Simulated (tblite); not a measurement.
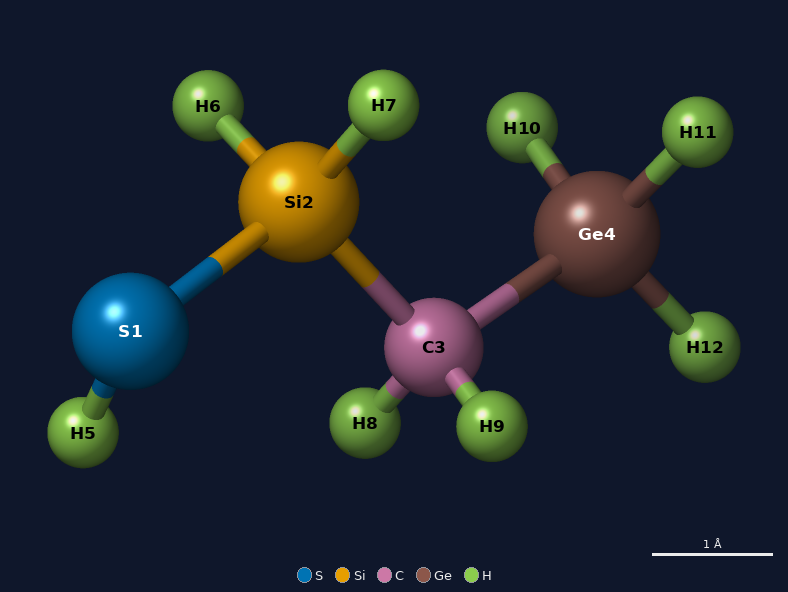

Orthographic view with a scale bar. The computed structure is the end point of a GFN2-xTB optimisation. A GFN2-xTB frequency run at this geometry shows a minimum.

Write Cartesian coordinates in Å in the frame of the picture: x to the right, y up, z towards the viewer, origin at the mean of the atomic positions.

```xyz
12
CH8GeSSi
S   -2.34  -0.53   2.03
Si  -0.93   0.55   0.81
C    0.20  -0.67  -0.09
Ge   1.57   0.28  -1.13
H   -2.74  -1.38   1.09
H   -1.69   1.36  -0.14
H   -0.22   1.36   1.79
H   -0.37  -1.30  -0.76
H    0.69  -1.33   0.63
H    0.94   1.18  -2.14
H    2.42   1.14  -0.24
H    2.48  -0.66  -1.85
```

Timing: the GFN2-xTB harmonic vibrations run behind this (12 atoms in its input) needed 0.56 s (wall time) on one thread of Arm Neoverse N1, with a peak memory of 0.18 GiB. The host was shared with other jobs.
